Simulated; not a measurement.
# Pair distributions of amorphous TaO₂.₂₉

Amorphous TaO₂.₂₉ at 7.69 g/cm³. 79 atoms were held at 3200 K for 0.7 ps with the machine-learned potential MACE-MP-0b2 and cooled to 300 K within 2.7 ps, which gives the atoms little time to settle. After that cell and atoms were relaxed with PBE. g(r) compares the number of pairs at each distance with that of a uniform spread of atoms; distances are smeared by 0.07 Å.

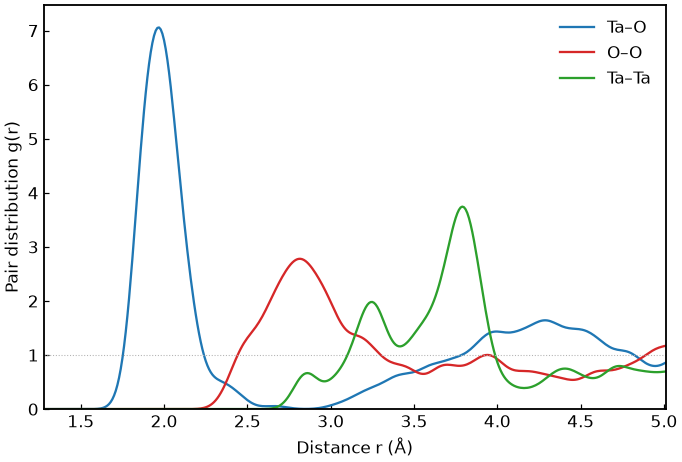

**Which pair of atoms stands closest, and where is its first peak?** Ta–O, at 1.97 Å.

**How many O neighbours has a Ta atom, and does the number depend on a cutoff?** The Ta–O bonds average 2.03 Å, with a spread of 0.14 Å. Any cutoff between 2.68 and 3.03 Å counts the same neighbours: 5.58 for each Ta atom on average.

Unless a measurement is named, the values are calculated.

Cost of the run (cell relaxation, PBE, Ta24O55, 79 atoms, k-mesh 1×1×1, cutoff 420 eV): 20 min of wall time on 4 threads of Arm Neoverse V1, shared host.
